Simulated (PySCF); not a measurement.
C4H10NOSi (doublet)

Input

```
{"job": {"kind": "epr", "basis": "pcH-1"}, "charge": 0, "multiplicity": 2}
C     -1.325631     1.915391     0.335033
Si    -1.074758     0.126400     0.001843
N     -2.500497    -0.779628    -0.339149
C      0.420872    -0.310697    -1.137515
C      1.021727    -0.878072     0.145999
C      2.244222    -0.132419     0.642334
O     -0.077856    -0.690813     1.048147
H     -0.540941     2.560105     0.688443
H     -2.203594     2.426783    -0.013662
H     -3.349909    -0.281221    -0.536640
H     -2.689498    -1.589496     0.228508
H      0.226383    -1.061655    -1.894951
H      0.994848     0.501898    -1.567843
H      1.227976    -1.951860     0.091089
H      2.515876    -0.480897     1.635668
H      3.080787    -0.292697    -0.033656
H      2.022993     0.930909     0.696441
```

Command:

```sh
OMP_NUM_THREADS=1 python probes_run.py task.json out
```

Geometry: GFN2-xTB.

All numbers below come from UKS B3LYP, pcH-1 on C H N O Si, non-relativistic, mean-field spin-orbit, GIAO (PySCF 2.14.0, density-fitted response routines).

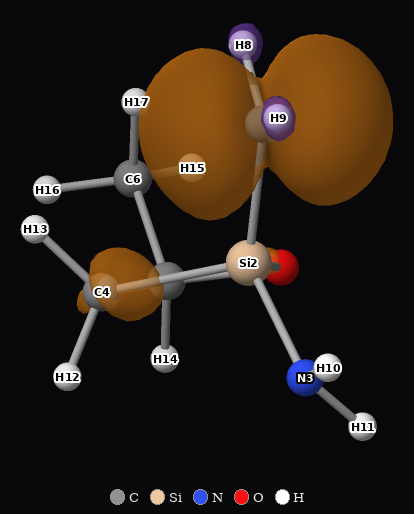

Figure 1. Isosurfaces of the spin density at +0.03 (orange) and −0.03 e/Å³ (purple), seen at an oblique angle.

> Where is the unpaired spin?

The unpaired spin (1 electron) lies mostly on C1 (about 0.7) and Si2 (about 0.1), in electrons by Hirshfeld's partition.

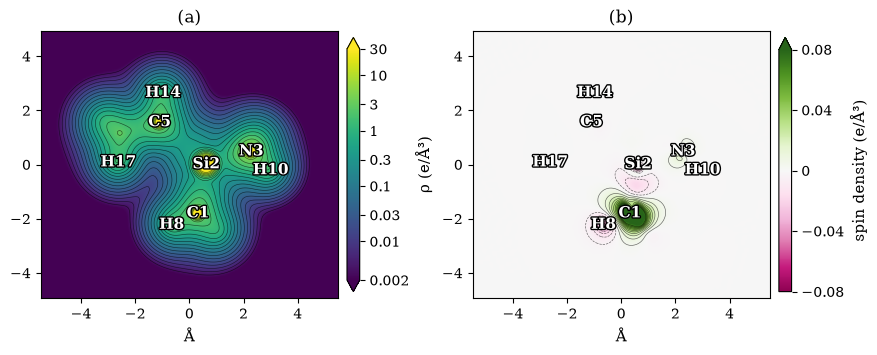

Figure 2. (a) electron density; (b) spin density on the plane of atoms C1, Si2 and N3.

> Describe what can be read from this map.

The plane passes through C, Si, N and H nuclei.
Si–N (1.72 Å): ρ at the midpoint is about 1.1 e/Å³.
C–Si (1.84 Å): the density is about 1 e/Å³ at the midpoint.
N–H (1.00 Å): ρ is about 2.8 e/Å³ halfway.

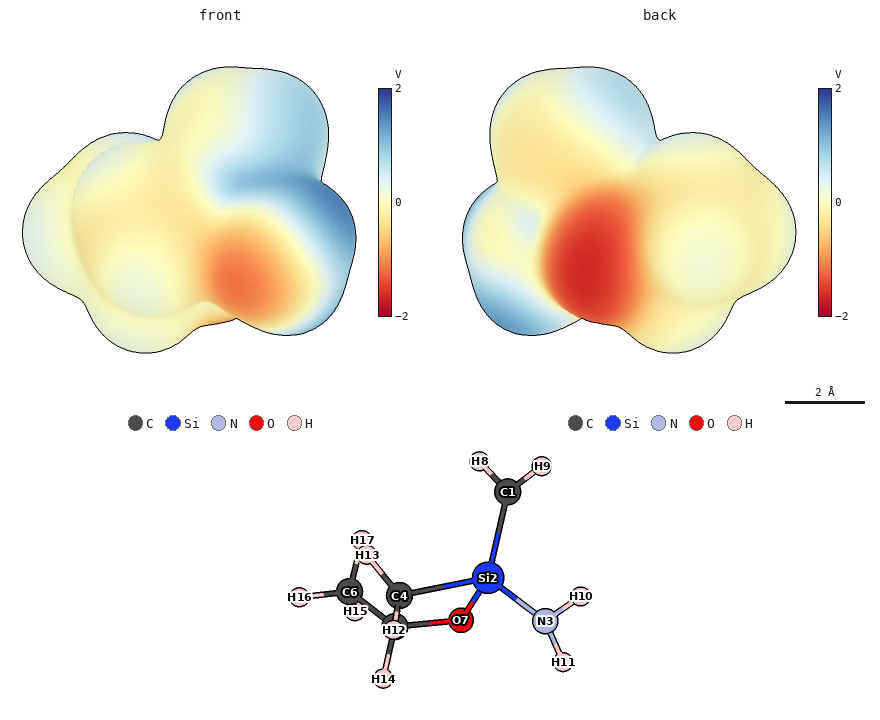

Figure 3. The electrostatic potential painted on the density surface at 0.001 e/bohr³, seen from the front and from behind; the colour scale runs from red (negative) to blue (positive). The bare structure is drawn below in the same view.

> Which sites attract a positive test charge, and which a negative one?

A positive charge is drawn to the negative regions and a negative charge to the positive ones. The most negative region (about −1.6 V) lies over O7, the most positive (about +1.4 V) over H10. O7 is a likely acceptor of a hydrogen bond.

Timing: the PySCF run behind this (17 atoms in its input) took 1.7 min (wall time) on one thread of Arm Neoverse V1, with a peak memory of 1 GiB. The host was shared with other jobs, which can slow a run.
